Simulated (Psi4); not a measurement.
# SnHClF: excited-state calculation (part 1 of 2)

System: SnHClF, multiplicity 2, SMILES [F][SnH][Cl].
Method: EOM-CCSD/LANL2DZ, ROHF, core potentials LANL2DZ (Psi4 1.11).

The geometry comes from this level: PBE0-D4/def2-TZVP.

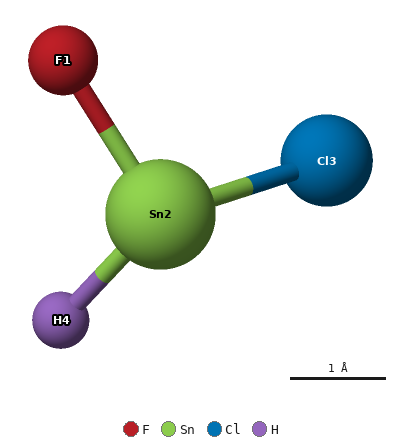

**Figure 1.** The structure (ball-and-stick view, seen at a tilt; atoms are numbered from 1 in the order of the input). Sticks mark near contacts.

**The input (job.inp)**
```
memory 1600 MB

molecule {
  0 2
  F
  Sn 1 1.922848
  Cl 2 2.33076 1 103.70686
  H 2 1.741046 1 104.54622 3 -113.48775
  symmetry c1
}

set {
  reference       rohf
  scf_type        pk
  roots_per_irrep [3]
  level_shift     5.0
  maxiter         50
}

energy_value = energy("eom-ccsd/LANL2DZ")
```

Run as:
```bash
psi4 -n 1 job.inp job.out
```

**Log**
```
Psi4 1.11 release

   => Loading Basis Set <=

    Name: LANL2DZ
    Role: ORBITAL
    Keyword: BASIS

    !!!  WARNING: ECP capability is in beta. Please check occupations closely.  !!!

         ---------------------------------------------------------
                                   SCF
                             ROHF Reference
                        1 Threads,   1525 MiB Core
         ---------------------------------------------------------

  ==> Geometry <==

    Molecular point group: c1
    Full point group: C1

    Geometry (in Angstrom), charge = 0, multiplicity = 2:

       Center              X                  Y                   Z               Mass
    ------------   -----------------  -----------------  -----------------  -----------------
         F            0.008907400404     0.448920051109    -1.826908726652    18.998403162730
         SN           0.008907400404     0.448920051109     0.095939273348   119.902201630000
         CL           0.008907400404    -1.815461667312     0.648223268117    34.968852682000
         H           -1.536700147560     1.120576444574     0.533221986146     1.007825032230

  Running in c1 symmetry.

  Rotational constants: A =      0.31255  B =      0.09644  C =      0.07524 [cm^-1]
  Rotational constants: A =   9369.99410  B =   2891.20306  C =   2255.52986 [MHz]
  Nuclear repulsion =   30.176150722571585

  Charge       = 0
  Multiplicity = 2
  Electrons    = 21
  Nalpha       = 11
  Nbeta        = 10

  ==> Algorithm <==

  SCF Algorithm Type is PK.
  DIIS enabled.
  MOM disabled.
  Fractional occupation disabled.
  Guess Type is SAD.
  Energy threshold   = 1.00e-08
  Density threshold  = 1.00e-08
  Integral threshold = 1.00e-12

  ==> Primary Basis <==

  Basis Set: LANL2DZ
    Blend: LANL2DZ
    Number of shells: 15
    Number of basis functions: 27
    Number of Cartesian functions: 27
    Spherical Harmonics?: false
    Max angular momentum: 1

  Core potential: LANL2DZ
    Number of shells: 7
    Number of ECP primitives: 36
    Number of ECP core electrons: 56
    Max angular momentum: 3

  ==> Integral Setup <==

  Using in-core PK algorithm.
   Calculation information:
      Number of atoms:                   4
      Number of AO shells:              15
      Number of primitives:             31
      Number of atomic orbitals:        27
      Number of basis functions:        27

      Integral cutoff                 1.00e-12
      Number of threads:                 1

  Performing in-core PK
  Using 143262 doubles for integral storage.
  We computed 7203 shell quartets total.
  Whereas there are 7260 unique shell quartets.

  ==> DiskJK: Disk-Based J/K Matrices <==

    J tasked:                  Yes
    K tasked:                  Yes
    wK tasked:                  No
    Memory [MiB]:             1144
    Schwarz Cutoff:          1E-12

  Minimum eigenvalue in the overlap matrix is 6.5568580583E-02.
  Reciprocal condition number of the overlap matrix is 2.2488292849E-02.
    Using symmetric orthogonalization.

  ==> Pre-Iterations <==

  SCF Guess: Superposition of Atomic Densities via on-the-fly atomic UHF (no occupation information).

   -------------------------
    Irrep   Nso     Nmo
   -------------------------
     A         27      27
   -------------------------
    Total      27      27
   -------------------------

  ==> Iterations <==

                        Total Energy        Delta E     RMS |[F,P]|

   @ROHF iter SAD:  -115.64353681821129   -1.15644e+02   0.00000e+00
   @ROHF iter   1:  -117.92690397686511   -2.28337e+00   1.14925e-02 DIIS/SHIFT
   @ROHF iter   2:  -117.97387251738391   -4.69685e-02   7.32189e-03 DIIS
   @ROHF iter   3:  -118.02585144232106   -5.19789e-02   1.58926e-03 DIIS
   @ROHF iter   4:  -118.02857363458060   -2.72219e-03   5.06029e-04 DIIS
   @ROHF iter   5:  -118.02901624742424   -4.42613e-04   1.80170e-04 DIIS
   @ROHF iter   6:  -118.02907550022297   -5.92528e-05   3.72286e-05 DIIS
   @ROHF iter   7:  -118.02907887779136   -3.37757e-06   9.29894e-06 DIIS
   @ROHF iter   8:  -118.02907906234790   -1.84557e-07   1.48670e-06 DIIS
   @ROHF iter   9:  -118.02907906757301   -5.22510e-09   2.85020e-07 DIIS
   @ROHF iter  10:  -118.02907906777193   -1.98924e-10   5.62348e-08 DIIS
   @ROHF iter  11:  -118.02907906778060   -8.66862e-12   1.00911e-08 DIIS
   @ROHF iter  12:  -118.02907906778105   -4.54747e-13   2.07324e-09 DIIS
  Energy and wave function converged.

  ==> Post-Iterations <==

    Orbital Energies [Eh]
    ---------------------

    Doubly Occupied:

       1A    -26.243754     2A     -1.519386     3A     -1.076193
       4A     -0.690674     5A     -0.611510     6A     -0.608202
       7A     -0.572404     8A     -0.498983     9A     -0.474256
      10A     -0.467337

    Singly Occupied:

      11A     -0.220429

    Virtual:

      12A      0.071283    13A      0.088111    14A      0.158622
      15A      0.287815    16A      0.316781    17A      0.376512
      18A      0.910844    19A      0.921973    20A      0.973167
      21A      1.125870    22A      1.142304    23A      1.188495
      24A      1.238811    25A      1.899661    26A      6.228167
      27A     12.101770

    Final Occupation by Irrep:
              A
    DOCC [    10 ]
    SOCC [     1 ]
    NA   [    11 ]
    NB   [    10 ]

  @ROHF Final Energy:  -118.02907906778105

   => Energetics <=

    Nuclear Repulsion Energy =             30.1761507225715846
    One-Electron Energy =                -230.4878074227036677
    Two-Electron Energy =                  82.2825776323510212
    Total Energy =                       -118.0290790677810691

Computation Completed

Properties will be evaluated at   0.000000,   0.000000,   0.000000 [a0]

Properties computed using the SCF density matrix

 Multipole Moments:

 ------------------------------------------------------------------------------------
     Multipole            Electronic (a.u.)      Nuclear  (a.u.)        Total (a.u.)
 ------------------------------------------------------------------------------------

 L = 1.  Multiply by 2.5417464519 to convert [e a0] to [Debye]
 Dipole X            :          2.8294214           -2.5672915            0.2621299
 Dipole Y            :         12.3361798          -10.8691275            1.4670523
 Dipole Z            :         21.9698135          -20.7636239            1.2061896
 Magnitude           :                                                    1.9172501

 ------------------------------------------------------------------------------------

	total time  =          1 seconds =       0.02 minutes
 MINTS: Wrapper to libmints.

   Calculation information:
      Number of threads:                 1
      Number of atoms:                   4
      Number of AO shells:              15
      Number of SO shells:              15
      Number of primitives:             31
      Number of atomic orbitals:        27
      Number of basis functions:        27

      Number of irreps:                  1
      Integral cutoff                 1.00e-12
      Number of functions per irrep: [  27 ]

 OEINTS: Overlap, kinetic, potential, dipole, and quadrupole integrals
         stored in file 35.

      Computing two-electron integrals...done
      Computed 43665 non-zero two-electron integrals.
        Stored in file 33.

	Wfn Parameters:
	--------------------
	Wavefunction         = CCSD
	Number of irreps     = 1
	Number of MOs        = 27
	Number of active MOs = 27
	AO-Basis             = NONE
	Semicanonical        = false
	Reference            = ROHF
	Print Level          = 1

	IRREP	# MOs	# FZDC	# DOCC	# SOCC	# VIRT	# FZVR
	-----	-----	------	------	------	------	------
	 A	   27	    0	    10	    1	    16	    0
	Transforming integrals...
	IWL integrals will be deleted.
	(OO|OO)...
	Presorting SO-basis two-electron integrals.
	Sorting File: SO Ints (nn|nn) nbuckets = 1
	Constructing frozen core operators
	Starting first half-transformation.
	Sorting half-transformed integrals.
	First half integral transformation complete.
	Starting second half-transformation.
	Two-electron integral transformation complete.
	(OO|OV)...
	Starting second half-transformation.
	Two-electron integral transformation complete.
	(OO|VV)...
	Starting second half-transformation.
	Two-electron integral transformation complete.
	(OV|OO)...
	Starting first half-transformation.
	Sorting half-transformed integrals.
	First half integral transformation complete.
	Starting second half-transformation.
	Two-electron integral transformation complete.
	(OV|OV)...
	Starting second half-transformation.
	Two-electron integral transformation complete.
	(OV|VV)...
	Starting second half-transformation.
	Two-electron integral transformation complete.
	(VV|OO)...
	Starting first half-transformation.
	Sorting half-transformed integrals.
	First half integral transformation complete.
	Starting second half-transformation.
	Two-electron integral transformation complete.
	(VV|OV)...
	Starting second half-transformation.
	Two-electron integral transformation complete.
	(VV|VV)...
	Starting second half-transformation.
	Two-electron integral transformation complete.
	Frozen core energy     =      0.00000000000000

	Size of irrep 0 of <ab|cd> integrals:      0.084 (MW) /      0.668 (MB)
	Total:                                     0.084 (MW) /      0.668 (MB)

	Size of irrep 0 of <ia|bc> integrals:      0.054 (MW) /      0.432 (MB)
	Total:                                     0.054 (MW) /      0.432 (MB)

	Size of irrep 0 of tIjAb amplitudes:       0.035 (MW) /      0.280 (MB)
	Total:                                     0.035 (MW) /      0.280 (MB)

	Nuclear Rep. energy          =     30.17615072257158
	SCF energy                   =   -118.02907906778105
	One-electron energy          =   -230.48780738284864
	Two-electron (AA) energy     =     18.22065437497044
	Two-electron (BB) energy     =     16.00551914673756
	Two-electron (AB) energy     =     48.05640407078813
	Two-electron energy          =   -148.20522979035252
	Reference energy             =   -118.02907906778094

	total time  =          0 seconds =       0.00 minutes
            **************************
            *                        *
            *        CCENERGY        *
            *                        *
            **************************

    Nuclear Rep. energy (wfn)     =   30.176150722571585
    SCF energy          (wfn)     = -118.029079067781055
    Reference energy    (file100) = -118.029079067780941

    Input parameters:
    -----------------
    Wave function   =     CCSD
    Reference wfn   =     ROHF
    Brueckner       =     No
    Memory (Mbytes) =     1600.0
    Maxiter         =     50
    R_Convergence   =     1.0e-07
    E_Convergence   =     1.0e-06
    Restart         =     Yes
    DIIS            =     Yes
    AO Basis        =     NONE
    ABCD            =     NEW
    Cache Level     =     2
    Cache Type      =     LOW
    Print Level     =     1
    Num. of threads =     1
    # Amps to Print =     10
    Print MP2 Amps? =     No
    Analyze T2 Amps =     No
    Print Pair Ener =     No
    Local CC        =     No
    SCS-MP2         =     False
    SCSN-MP2        =     False
    SCS-CCSD        =     False

                Solving CC Amplitude Equations
                ------------------------------
  Iter             Energy              RMS        T1Diag      D1Diag    New D1Diag    D2Diag
  ----     ---------------------    ---------   ----------  ----------  ----------   --------
     0        -0.188510026145600    0.000e+00    0.000033    0.000129    0.000129    0.000000
     1        -0.189192594678026    8.808e-02    0.011322    0.027229    0.027229    0.000000
     2        -0.196842931649867    3.091e-02    0.011436    0.025645    0.030594    0.000000
     3        -0.199666772685729    1.860e-02    0.014318    0.030662    0.041297    0.000000
     4        -0.199846280243475    6.156e-03    0.015236    0.032380    0.045793    0.000000
     5        -0.199758173570648    3.501e-03    0.015802    0.034922    0.049387    0.000000
     6        -0.199782435881318    1.320e-03    0.016005    0.035861    0.050716    0.000000
     7        -0.199798386952367    5.197e-04    0.016040    0.036082    0.051028    0.000000
     8        -0.199801364960238    2.047e-04    0.016032    0.036069    0.051009    0.000000
     9        -0.199804850004717    9.458e-05    0.016031    0.036069    0.051009    0.000000
    10        -0.199804287879730    4.522e-05    0.016029    0.036058    0.050994    0.000000
    11        -0.199804386081450    1.865e-05    0.016029    0.036053    0.050987    0.000000
    12        -0.199804120372893    7.430e-06    0.016029    0.036053    0.050987    0.000000
    13        -0.199804170782756    2.934e-06    0.016029    0.036052    0.050985    0.000000
    14        -0.199804180551511    1.332e-06    0.016029    0.036052    0.050985    0.000000
    15        -0.199804208967114    5.014e-07    0.016029    0.036052    0.050985    0.000000
    16        -0.199804218784807    2.285e-07    0.016029    0.036052    0.050985    0.000000
    17        -0.199804217043269    9.624e-08    0.016029    0.036052    0.050985    0.000000

    Iterations converged.

    Largest TIA Amplitudes:
              5   0         0.0215109544
              4   2        -0.0179557882
              9   2        -0.0168749879
              3   1         0.0150685524
              9   0         0.0145614376
              6   1         0.0141734004
              4   0        -0.0140056925
              8   1         0.0139382344
              6   2         0.0135466945
              5   1        -0.0131875098

    Largest Tia Amplitudes:
              5  16         0.0379532340
              8  16        -0.0372181076
              3  16         0.0336487439
              4  16         0.0228215801
              5   0         0.0212929204
              6  16        -0.0185659782
              3   2         0.0179917711
              3   1         0.0173656212
              9  16         0.0173121993
              4   2        -0.0172496503

    Largest TIJAB Amplitudes:
      5   4  10   9        -0.0201931248
      9   8   7   6        -0.0132643555
      6   5  12   9        -0.0122442741
      6   4  12  10         0.0114431311
      5   3  12   9         0.0113932458
      4   3  12  10        -0.0104018365
      5   1  13   9         0.0099176117
      4   1  13  10        -0.0090977969
      9   7   8   7         0.0089651048
      9   7   1   0         0.0083926985

    Largest Tijab Amplitudes:
      5   4  10   9        -0.0204365344
      8   7  16   1         0.0150887637
      9   8   7   6        -0.0132878323
      6   5  12   9        -0.0125369479
      6   4  12  10         0.0117527542
      5   3  12   9         0.0113100894
      6   5  16   1         0.0104709536
      4   3  12  10        -0.0103212126
      5   1  13   9         0.0099766969
      9   7  16   0         0.0099255015

    Largest TIjAb Amplitudes:
      5   5   9   9        -0.0376730018
      4   4  10  10        -0.0319434333
     10   7   2   2        -0.0255959142
      8   8   6   6        -0.0246618533
      7   7   2   2        -0.0234593697
      4   5  10   9         0.0224278549
      5   4   9  10         0.0223852372
      6   6   2   2        -0.0216543380
     10   3   3  16         0.0214906718
      9   9   7   7        -0.0202592692

    SCF energy       (wfn)                    = -118.029079067781055
    Reference energy (file100)                = -118.029079067780941

    Opposite-spin CCSD correlation energy     =   -0.159570020286698
    Same-spin CCSD correlation energy         =   -0.039168814517893
    Singles CCSD correlation energy           =   -0.001065382238677
    CCSD correlation energy                   =   -0.199804217043269
      * CCSD total energy                     = -118.228883284824207

			**************************
			*                        *
			*         CCHBAR         *
			*                        *
			**************************
```

Time and hardware: the Psi4 run behind this (4 atoms in its input) took 5.4 s on one thread of Intel Xeon 6975P-C (Granite Rapids). The host was shared with other jobs, which can slow a run.
